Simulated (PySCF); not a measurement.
# C5H6F2: core binding energies at several levels of theory, part 2 of 4

PySCF 2.14.0. Atoms count from 0.

**4. Core-electron binding energies: PBE0, X2C**

The job: settings as JSON, then the geometry in Å.

```
{"job": {"kind": "xps", "xc": "PBE0"}, "charge": 0, "multiplicity": 1}
F     -2.999494    -0.266307    -0.036766
C     -1.731524     0.115912    -0.385882
C     -0.761895    -0.279312     0.713129
C      0.632447     0.040571     0.366871
C      1.788439     0.593241     0.517600
F      2.578174     1.350284     1.232744
C      1.731297    -0.239007    -0.688151
H     -1.717684     1.207758    -0.544427
H     -1.459840    -0.374397    -1.336399
H     -0.862563    -1.365209     0.884268
H     -1.043707     0.225831     1.649871
H      2.219273    -1.228845    -0.706953
H      1.660022     0.226603    -1.685908
```

Level: delta-SCF UKS PBE0, pcX-2 on the ionised atom, pcseg-1 elsewhere, spin-free X2C.

The log of the run:

```text
ground state, core basis on atom 0 (F), 159 functions
  cycle   1  E = -393.46832723  |g| = 5.68e-01
  cycle   2  E = -393.42809679  |g| = 7.82e-01
  cycle   3  E = -393.52262834  |g| = 6.78e-02
  cycle   4  E = -393.52330019  |g| = 3.35e-02
  cycle   5  E = -393.52352457  |g| = 1.23e-02
  cycle   6  E = -393.52355540  |g| = 4.03e-03
  cycle   7  E = -393.52355927  |g| = 5.23e-04
  cycle   8  E = -393.52355837  |g| = 1.73e-04
  E(ground) = -393.52360741 Eh
hole in F 1s of atom 0
  cycle   1  E = -367.20606255  |g| = 2.59e+00
  cycle   2  E = -366.07121290  |g| = 2.44e+00
  cycle   3  E = -367.66395447  |g| = 9.01e-01
  cycle   4  E = -368.07559224  |g| = 2.68e-01
  cycle   5  E = -368.09306882  |g| = 1.46e-01
  cycle   6  E = -368.10133076  |g| = 6.33e-02
  cycle   7  E = -368.10310339  |g| = 1.41e-02
  cycle   8  E = -368.10317404  |g| = 4.05e-03
  cycle   9  E = -368.10318055  |g| = 1.17e-03
  cycle  10  E = -368.10318077  |g| = 3.09e-04
  E(ion) = -368.10310919 Eh   <S^2> = 0.7555   hole on atom = 1.000   binding energy = 691.727 eV
ground state, core basis on atom 1 (C), 159 functions
  cycle   1  E = -393.47533658  |g| = 8.50e-02
  cycle   2  E = -393.47460455  |g| = 9.25e-02
  cycle   3  E = -393.47592968  |g| = 1.75e-02
  cycle   4  E = -393.47597043  |g| = 7.46e-03
  cycle   5  E = -393.47598277  |g| = 3.83e-04
  E(ground) = -393.47610365 Eh
hole in C 1s of atom 1
  cycle   1  E = -382.17168372  |g| = 1.51e+00
  cycle   2  E = -379.68189656  |g| = 2.38e+00
  cycle   3  E = -382.41959794  |g| = 8.19e-01
  cycle   4  E = -382.66408937  |g| = 3.63e-01
  cycle   5  E = -382.71056708  |g| = 1.17e-01
  cycle   6  E = -382.71448847  |g| = 4.73e-02
  cycle   7  E = -382.71539873  |g| = 1.93e-02
  cycle   8  E = -382.71557454  |g| = 4.16e-03
  cycle   9  E = -382.71558543  |g| = 1.24e-03
  cycle  10  E = -382.71558736  |g| = 7.45e-04
  cycle  11  E = -382.71558784  |g| = 3.25e-04
  E(ion) = -382.71566420 Eh   <S^2> = 0.7652   hole on atom = 1.000   binding energy = 292.806 eV
ground state, core basis on atom 2 (C), 159 functions
  cycle   1  E = -393.47293470  |g| = 5.96e-02
  cycle   2  E = -393.47290326  |g| = 2.20e-02
  cycle   3  E = -393.47288587  |g| = 2.36e-02
  cycle   4  E = -393.47300569  |g| = 5.03e-03
  cycle   5  E = -393.47301186  |g| = 5.42e-04
  cycle   6  E = -393.47301208  |g| = 1.40e-04
  E(ground) = -393.47317160 Eh
hole in C 1s of atom 2
  cycle   1  E = -382.22096192  |g| = 1.52e+00
  cycle   2  E = -381.60786949  |g| = 1.78e+00
  cycle   3  E = -382.67775214  |g| = 4.56e-01
  cycle   4  E = -382.72963218  |g| = 3.12e-01
  cycle   5  E = -382.77380555  |g| = 3.94e-02
  cycle   6  E = -382.77436711  |g| = 1.88e-02
  cycle   7  E = -382.77450951  |g| = 4.69e-03
  cycle   8  E = -382.77451919  |g| = 1.57e-03
  cycle   9  E = -382.77452100  |g| = 6.57e-04
  cycle  10  E = -382.77452222  |g| = 4.40e-04
  E(ion) = -382.77464438 Eh   <S^2> = 0.7628   hole on atom = 1.000   binding energy = 291.122 eV
ground state, core basis on atom 3 (C), 159 functions
  cycle   1  E = -393.47644102  |g| = 6.14e-02
  cycle   2  E = -393.47639498  |g| = 2.64e-02
  cycle   3  E = -393.47642221  |g| = 2.42e-02
  cycle   4  E = -393.47654305  |g| = 5.93e-03
  cycle   5  E = -393.47655148  |g| = 5.87e-04
  cycle   6  E = -393.47655113  |g| = 1.23e-04
  E(ground) = -393.47674258 Eh
hole in C 1s of atom 3
  cycle   1  E = -382.22298625  |g| = 1.53e+00
  cycle   2  E = -381.39638011  |g| = 1.95e+00
  cycle   3  E = -382.69922506  |g| = 4.75e-01
  cycle   4  E = -382.77098217  |g| = 2.32e-01
  cycle   5  E = -382.79040787  |g| = 5.42e-02
  cycle   6  E = -382.79153119  |g| = 1.54e-02
  cycle   7  E = -382.79166441  |g| = 5.68e-03
  cycle   8  E = -382.79170562  |g| = 3.46e-03
  cycle   9  E = -382.79172832  |g| = 1.63e-03
  cycle  10  E = -382.79173694  |g| = 1.02e-03
  cycle  11  E = -382.79173862  |g| = 3.35e-04
  E(ion) = -382.79192267 Eh   <S^2> = 0.7826   hole on atom = 1.000   binding energy = 290.749 eV
ground state, core basis on atom 4 (C), 159 functions
  cycle   1  E = -393.47969422  |g| = 6.57e-02
  cycle   2  E = -393.47922015  |g| = 5.53e-02
  cycle   3  E = -393.47966082  |g| = 3.33e-02
  cycle   4  E = -393.47991798  |g| = 6.52e-03
  cycle   5  E = -393.47992456  |g| = 3.05e-04
  E(ground) = -393.48011039 Eh
hole in C 1s of atom 4
  cycle   1  E = -382.15965253  |g| = 1.52e+00
  cycle   2  E = -380.05853855  |g| = 2.40e+00
  cycle   3  E = -382.49654791  |g| = 7.13e-01
  cycle   4  E = -382.68252557  |g| = 3.45e-01
  cycle   5  E = -382.71927162  |g| = 1.31e-01
  cycle   6  E = -382.72537329  |g| = 4.70e-02
  cycle   7  E = -382.72623622  |g| = 1.27e-02
  cycle   8  E = -382.72631768  |g| = 6.06e-03
  cycle   9  E = -382.72635771  |g| = 2.49e-03
  cycle  10  E = -382.72637521  |g| = 1.61e-03
  cycle  11  E = -382.72638150  |g| = 6.89e-04
  cycle  12  E = -382.72638286  |g| = 2.34e-04
  E(ion) = -382.72654705 Eh   <S^2> = 0.7884   hole on atom = 1.000   binding energy = 292.619 eV
ground state, core basis on atom 5 (F), 159 functions
  cycle   1  E = -393.52419979  |g| = 1.12e-01
  cycle   2  E = -393.52392477  |g| = 5.87e-02
  cycle   3  E = -393.52404467  |g| = 5.17e-02
  cycle   4  E = -393.52443066  |g| = 4.79e-03
  cycle   5  E = -393.52443657  |g| = 8.69e-04
  cycle   6  E = -393.52443646  |g| = 1.69e-04
  E(ground) = -393.52423399 Eh
hole in F 1s of atom 5
  cycle   1  E = -367.15255012  |g| = 2.60e+00
  cycle   2  E = -366.71871496  |g| = 2.31e+00
  cycle   3  E = -367.71544264  |g| = 8.37e-01
  cycle   4  E = -367.94654421  |g| = 4.99e-01
  cycle   5  E = -368.06311830  |g| = 5.35e-02
  cycle   6  E = -368.06383582  |g| = 3.55e-02
  cycle   7  E = -368.06440376  |g| = 4.33e-03
  cycle   8  E = -368.06441222  |g| = 1.98e-03
  cycle   9  E = -368.06441474  |g| = 5.85e-04
  cycle  10  E = -368.06441469  |g| = 3.19e-04
  E(ion) = -368.06430722 Eh   <S^2> = 0.7563   hole on atom = 1.000   binding energy = 692.800 eV
ground state, core basis on atom 6 (C), 159 functions
  cycle   1  E = -393.47274740  |g| = 9.24e-02
  cycle   2  E = -393.47157037  |g| = 1.11e-01
  cycle   3  E = -393.47353101  |g| = 1.90e-02
  cycle   4  E = -393.47357082  |g| = 1.13e-02
  cycle   5  E = -393.47360208  |g| = 6.06e-04
  cycle   6  E = -393.47360164  |g| = 1.46e-04
  E(ground) = -393.47363524 Eh
hole in C 1s of atom 6
  cycle   1  E = -382.22258583  |g| = 1.51e+00
  cycle   2  E = -381.69072927  |g| = 1.75e+00
  cycle   3  E = -382.73802197  |g| = 3.28e-01
  cycle   4  E = -382.77152069  |g| = 1.66e-01
  cycle   5  E = -382.78025027  |g| = 3.80e-02
  cycle   6  E = -382.78074530  |g| = 1.10e-02
  cycle   7  E = -382.78080914  |g| = 3.62e-03
  cycle   8  E = -382.78081526  |g| = 2.50e-03
  cycle   9  E = -382.78082129  |g| = 7.10e-04
  cycle  10  E = -382.78082128  |g| = 2.88e-04
  E(ion) = -382.78086600 Eh   <S^2> = 0.7657   hole on atom = 1.000   binding energy = 290.965 eV
```

Wall time 67 s (1 thread of Arm Neoverse V1, shared host); peak memory 0.61 GiB.

Binding energies by hole, beside the orbital energy of the ground state; the difference holds orbital relaxation and, for a density functional, its self-interaction error:

| hole | stands for | environment | ΔSCF (eV) | −ε (eV) | ⟨S²⟩ |
| --- | --- | --- | --- | --- | --- |
| F1s on F0 | F0 | fluorine on an sp3 carbon | 691.73 | 674.4 | 0.755 |
| C1s on C1 | C1 | sp3 CH2 bonded to F | 292.81 | 280.6 | 0.765 |
| C1s on C2 | C2 | allylic sp3 CH2 | 291.12 | 279.2 | 0.763 |
| C1s on C3 | C3 | fully substituted alkene carbon | 290.75 | 279.2 | 0.783 |
| C1s on C4 | C4 | fully substituted alkene carbon bonded to F | 292.62 | 281.1 | 0.788 |
| F1s on F5 | F5 | vinylic fluorine | 692.80 | 675.8 | 0.756 |
| C1s on C6 | C6 | three-membered-ring carbon | 290.97 | 279.2 | 0.766 |

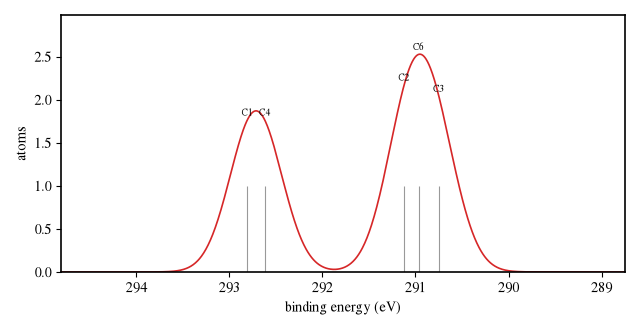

The C1s photoelectron lines, weighted by the number of atoms. Lines are broadened to a width of 0.60 eV (Gaussian).

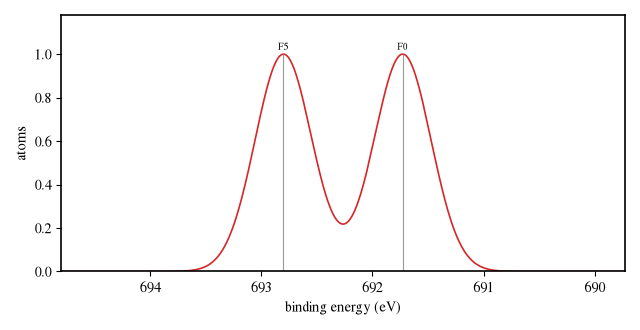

The F1s photoelectron lines, weighted by the number of atoms. Lines are broadened to a width of 0.60 eV (Gaussian).

**5. X-ray photoelectron lines: PBE, X2C**

Settings changed since step 4:

```diff
@@ -1,2 +1,2 @@
-{"job": {"kind": "xps", "xc": "PBE0"}, "charge": 0, "multiplicity": 1}
+{"job": {"kind": "xps", "xc": "PBE"}, "charge": 0, "multiplicity": 1}
 F     -2.999494    -0.266307    -0.036766
```

With the program's defaults for keys left out, this is: delta-SCF UKS PBE, pcX-2 on the ionised atom, pcseg-1 elsewhere, spin-free X2C.

The log of the run:

```text
ground state, core basis on atom 0 (F), 159 functions
  cycle   1  E = -393.43705826  |g| = 6.27e-01
  cycle   2  E = -393.29551088  |g| = 1.10e+00
  cycle   3  E = -393.50199307  |g| = 2.03e-01
  cycle   4  E = -393.51008650  |g| = 9.17e-02
  cycle   5  E = -393.51178383  |g| = 3.15e-02
  cycle   6  E = -393.51200016  |g| = 4.70e-03
  cycle   7  E = -393.51200523  |g| = 2.06e-03
  cycle   8  E = -393.51200530  |g| = 2.68e-04
  E(ground) = -393.51212081 Eh
hole in F 1s of atom 0
  cycle   1  E = -367.20076420  |g| = 2.61e+00
  cycle   2  E = -365.42004725  |g| = 2.77e+00
  cycle   3  E = -367.21257996  |g| = 1.26e+00
  cycle   4  E = -368.02337319  |g| = 4.38e-01
  cycle   5  E = -368.02690617  |g| = 3.82e-01
  cycle   6  E = -368.08913436  |g| = 1.59e-01
  cycle   7  E = -368.10045065  |g| = 4.81e-02
  cycle   8  E = -368.10126967  |g| = 8.96e-03
  cycle   9  E = -368.10128860  |g| = 4.30e-03
  cycle  10  E = -368.10129712  |g| = 6.52e-04
  cycle  11  E = -368.10129823  |g| = 3.03e-04
  E(ion) = -368.10124867 Eh   <S^2> = 0.7546   hole on atom = 1.000   binding energy = 691.465 eV
ground state, core basis on atom 1 (C), 159 functions
  cycle   1  E = -393.46380746  |g| = 9.18e-02
  cycle   2  E = -393.46216310  |g| = 1.15e-01
  cycle   3  E = -393.46413956  |g| = 3.66e-02
  cycle   4  E = -393.46426512  |g| = 2.17e-02
  cycle   5  E = -393.46438194  |g| = 1.64e-03
  cycle   6  E = -393.46438180  |g| = 3.39e-04
  E(ground) = -393.46460661 Eh
hole in C 1s of atom 1
  cycle   1  E = -382.17656336  |g| = 1.52e+00
  cycle   2  E = -378.68281606  |g| = 2.84e+00
  cycle   3  E = -382.13347008  |g| = 1.15e+00
  cycle   4  E = -382.63281598  |g| = 5.02e-01
  cycle   5  E = -382.70696360  |g| = 2.13e-01
  cycle   6  E = -382.72105170  |g| = 6.02e-02
  cycle   7  E = -382.72275073  |g| = 8.17e-03
  cycle   8  E = -382.72277704  |g| = 4.19e-03
  cycle   9  E = -382.72278535  |g| = 1.32e-03
  cycle  10  E = -382.72278634  |g| = 6.45e-04
  cycle  11  E = -382.72278631  |g| = 2.71e-04
  E(ion) = -382.72294938 Eh   <S^2> = 0.7621   hole on atom = 1.000   binding energy = 292.295 eV
ground state, core basis on atom 2 (C), 159 functions
  cycle   1  E = -393.46121777  |g| = 7.45e-02
  cycle   2  E = -393.46096734  |g| = 4.10e-02
  cycle   3  E = -393.46067057  |g| = 5.34e-02
  cycle   4  E = -393.46126182  |g| = 1.65e-02
  cycle   5  E = -393.46132450  |g| = 1.71e-03
  cycle   6  E = -393.46132481  |g| = 4.31e-04
  E(ground) = -393.46157225 Eh
hole in C 1s of atom 2
  cycle   1  E = -382.22381931  |g| = 1.53e+00
  cycle   2  E = -380.55472780  |g| = 2.42e+00
  cycle   3  E = -382.49196551  |g| = 7.57e-01
  cycle   4  E = -382.60610062  |g| = 6.01e-01
  cycle   5  E = -382.77437665  |g| = 1.11e-01
  cycle   6  E = -382.77776122  |g| = 6.93e-02
  cycle   7  E = -382.77951233  |g| = 1.54e-02
  cycle   8  E = -382.77960293  |g| = 3.95e-03
  cycle   9  E = -382.77960705  |g| = 1.63e-03
  cycle  10  E = -382.77960850  |g| = 3.48e-04
  E(ion) = -382.77980080 Eh   <S^2> = 0.7604   hole on atom = 1.000   binding energy = 290.666 eV
ground state, core basis on atom 3 (C), 159 functions
  cycle   1  E = -393.46412414  |g| = 7.56e-02
  cycle   2  E = -393.46380346  |g| = 4.42e-02
  cycle   3  E = -393.46345456  |g| = 5.84e-02
  cycle   4  E = -393.46418516  |g| = 1.72e-02
  cycle   5  E = -393.46425529  |g| = 1.70e-03
  cycle   6  E = -393.46425493  |g| = 3.63e-04
  E(ground) = -393.46453447 Eh
hole in C 1s of atom 3
  cycle   1  E = -382.22758973  |g| = 1.54e+00
  cycle   2  E = -380.51192987  |g| = 2.47e+00
  cycle   3  E = -382.61690579  |g| = 6.71e-01
  cycle   4  E = -382.71515146  |g| = 4.71e-01
  cycle   5  E = -382.78912151  |g| = 1.34e-01
  cycle   6  E = -382.79599506  |g| = 4.10e-02
  cycle   7  E = -382.79669874  |g| = 1.30e-02
  cycle   8  E = -382.79676821  |g| = 5.86e-03
  cycle   9  E = -382.79678366  |g| = 1.48e-03
  cycle  10  E = -382.79678536  |g| = 7.38e-04
  cycle  11  E = -382.79678620  |g| = 3.12e-04
  E(ion) = -382.79704997 Eh   <S^2> = 0.7715   hole on atom = 1.000   binding energy = 290.277 eV
ground state, core basis on atom 4 (C), 159 functions
  cycle   1  E = -393.46733291  |g| = 8.06e-02
  cycle   2  E = -393.46570313  |g| = 9.01e-02
  cycle   3  E = -393.46659604  |g| = 6.42e-02
  cycle   4  E = -393.46753493  |g| = 2.26e-02
  cycle   5  E = -393.46762724  |g| = 9.20e-04
  cycle   6  E = -393.46762660  |g| = 4.37e-04
  E(ground) = -393.46787116 Eh
hole in C 1s of atom 4
  cycle   1  E = -382.16759968  |g| = 1.53e+00
  cycle   2  E = -374.54284191  |g| = 3.82e+00
  cycle   3  E = -382.13095992  |g| = 1.27e+00
  cycle   4  E = -382.65046904  |g| = 4.93e-01
  cycle   5  E = -382.69682770  |g| = 3.13e-01
  cycle   6  E = -382.72698390  |g| = 1.25e-01
  cycle   7  E = -382.73336682  |g| = 4.00e-02
  cycle   8  E = -382.73405473  |g| = 1.24e-02
  cycle   9  E = -382.73413184  |g| = 4.10e-03
  cycle  10  E = -382.73413981  |g| = 1.18e-03
  cycle  11  E = -382.73414171  |g| = 4.40e-04
  E(ion) = -382.73435397 Eh   <S^2> = 0.7736   hole on atom = 1.000   binding energy = 292.074 eV
ground state, core basis on atom 5 (F), 159 functions
  cycle   1  E = -393.51185038  |g| = 1.41e-01
  cycle   2  E = -393.51043361  |g| = 1.07e-01
  cycle   3  E = -393.51038110  |g| = 1.05e-01
  cycle   4  E = -393.51204722  |g| = 2.63e-02
  cycle   5  E = -393.51221759  |g| = 1.27e-03
  cycle   6  E = -393.51221873  |g| = 6.58e-04
  cycle   7  E = -393.51222048  |g| = 1.27e-04
  E(ground) = -393.51197489 Eh
hole in F 1s of atom 5
  cycle   1  E = -367.14725491  |g| = 2.61e+00
  cycle   2  E = -364.15695104  |g| = 3.06e+00
  cycle   3  E = -364.93961421  |g| = 2.27e+00
  cycle   4  E = -367.97236058  |g| = 4.69e-01
  cycle   5  E = -367.94365147  |g| = 4.97e-01
  cycle   6  E = -368.05337118  |g| = 1.42e-01
  cycle   7  E = -368.06152014  |g| = 6.54e-02
  cycle   8  E = -368.06326026  |g| = 7.59e-03
  cycle   9  E = -368.06327723  |g| = 2.27e-03
  cycle  10  E = -368.06327939  |g| = 5.12e-04
  cycle  11  E = -368.06328021  |g| = 1.70e-04
  E(ion) = -368.06317806 Eh   <S^2> = 0.7550   hole on atom = 1.000   binding energy = 692.497 eV
ground state, core basis on atom 6 (C), 159 functions
  cycle   1  E = -393.46106714  |g| = 9.88e-02
  cycle   2  E = -393.45824976  |g| = 1.44e-01
  cycle   3  E = -393.46147641  |g| = 4.16e-02
  cycle   4  E = -393.46156146  |g| = 3.32e-02
  cycle   5  E = -393.46183831  |g| = 1.17e-03
  cycle   6  E = -393.46183788  |g| = 4.41e-04
  E(ground) = -393.46191720 Eh
hole in C 1s of atom 6
  cycle   1  E = -382.22688064  |g| = 1.52e+00
  cycle   2  E = -380.90943942  |g| = 2.25e+00
  cycle   3  E = -382.69363374  |g| = 4.86e-01
  cycle   4  E = -382.73047203  |g| = 4.09e-01
  cycle   5  E = -382.78178112  |g| = 1.02e-01
  cycle   6  E = -382.78499695  |g| = 5.33e-02
  cycle   7  E = -382.78633447  |g| = 1.61e-02
  cycle   8  E = -382.78645709  |g| = 3.12e-03
  cycle   9  E = -382.78646168  |g| = 7.42e-04
  cycle  10  E = -382.78646320  |g| = 3.28e-04
  E(ion) = -382.78654617 Eh   <S^2> = 0.7624   hole on atom = 1.000   binding energy = 290.492 eV
```

Run time: 33 s. Hardware: 1 thread of Arm Neoverse V1, shared host; peak memory 0.58 GiB.

The holes in one table. −ε is the ground-state orbital energy:

| hole | stands for | environment | ΔSCF (eV) | −ε (eV) | ⟨S²⟩ |
| --- | --- | --- | --- | --- | --- |
| F1s on F0 | F0 | fluorine on an sp3 carbon | 691.47 | 660.3 | 0.755 |
| C1s on C1 | C1 | sp3 CH2 bonded to F | 292.30 | 271.3 | 0.762 |
| C1s on C2 | C2 | allylic sp3 CH2 | 290.67 | 269.9 | 0.760 |
| C1s on C3 | C3 | fully substituted alkene carbon | 290.28 | 269.9 | 0.771 |
| C1s on C4 | C4 | fully substituted alkene carbon bonded to F | 292.07 | 271.6 | 0.774 |
| F1s on F5 | F5 | vinylic fluorine | 692.50 | 661.8 | 0.755 |
| C1s on C6 | C6 | three-membered-ring carbon | 290.49 | 269.8 | 0.762 |

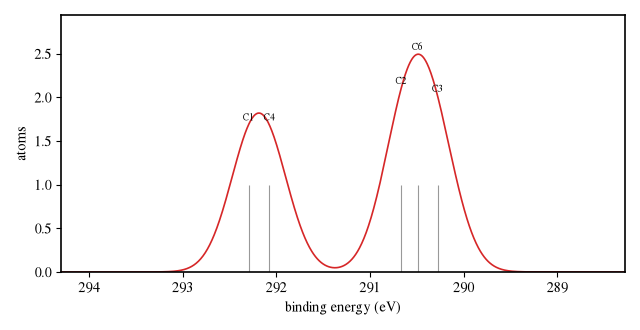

The C1s photoelectron lines, weighted by the number of atoms. Lines are broadened to a width of 0.60 eV (Gaussian).

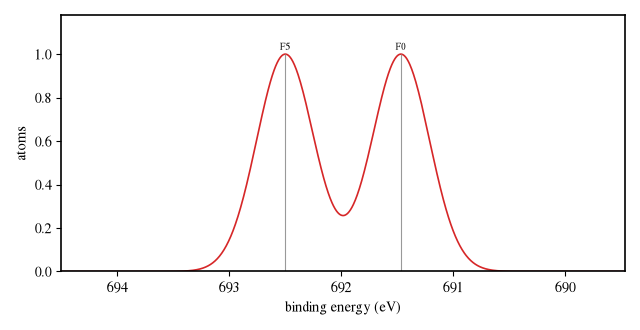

The F1s photoelectron lines, weighted by the number of atoms. Lines are broadened to a width of 0.60 eV (Gaussian).

(Part 2 of 4 ends here.)
